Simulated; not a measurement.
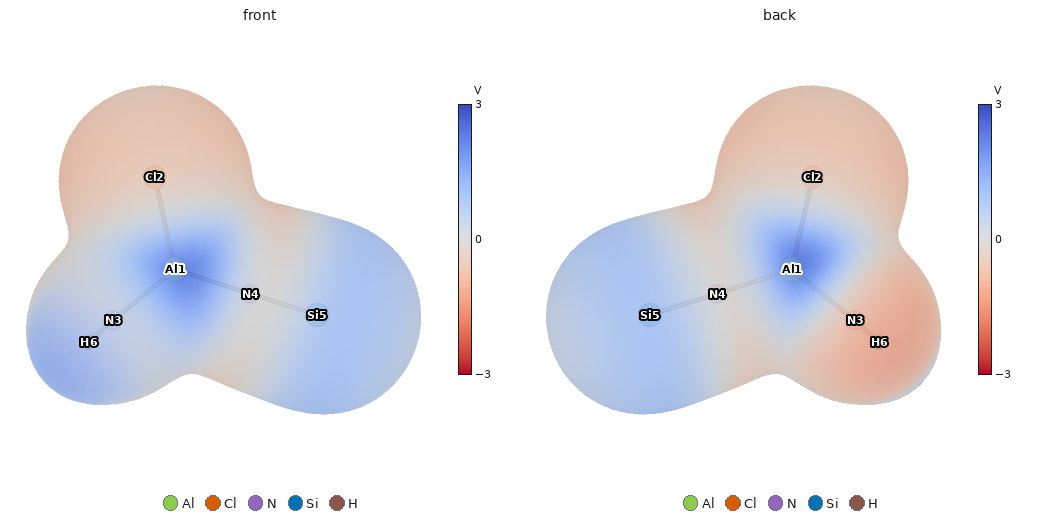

Figure 1: AlClHN2Si (doublet). The electrostatic potential painted on the density surface at 0.001 e/bohr³, seen from the front and from behind; the colour scale runs from red (negative) to blue (positive).

Geometry: B3LYP-D3(BJ)/def2-SVP.

All numbers below come from an electronic-structure code, isolated molecule in a Gaussian basis; Kohn-Sham density functional theory, functional PBE0.

Input file:

```
crystal:
  periodic: [false, false, false]
  atoms:
    - {symbol: Al, position_ang: [-0.840788, -0.228228, -1.877995]}
    - {symbol: Cl, position_ang: [-1.529386, 0.850259, -3.552818]}
    - {symbol: N, position_ang: [-1.588394, 0.173023, -0.301853]}
    - {symbol: N, position_ang: [0.270100, -1.597141, -2.066459]}
    - {symbol: Si, position_ang: [1.250549, -2.823734, -2.250161]}
    - {symbol: H, position_ang: [-1.369979, 0.863860, 0.418865]}
basis:
  gaussian:
    orbitals: def2-TZVPD
total_charge: 0
magnetization:
  spin_polarized: true
  initial_magnetization: 1
hamiltonian:
  xc: {name: PBE0}
output: {forces: true, orbitals: {seedname: orbitals}}
```

Run with:

```sh
dft run input.yaml --threads 2 --pin off --max-ram 4350MiB --events-out events.jsonl --progress --plain --runs-dir runs
```

Q: Describe the electrostatic potential map.

A: The most negative region (about −1.2 V, or −28 kcal/mol for a unit charge) lies over N3, the most positive (about +2.1 V, or +48 kcal/mol for a unit charge) over Al1. N3 is a likely acceptor of a hydrogen bond.

Time and hardware: the run behind this (6 atoms in its input) took 13 s of wall time on 2 threads of Intel Xeon 6975P-C (Granite Rapids). The host was shared with other jobs. The program was a development build.
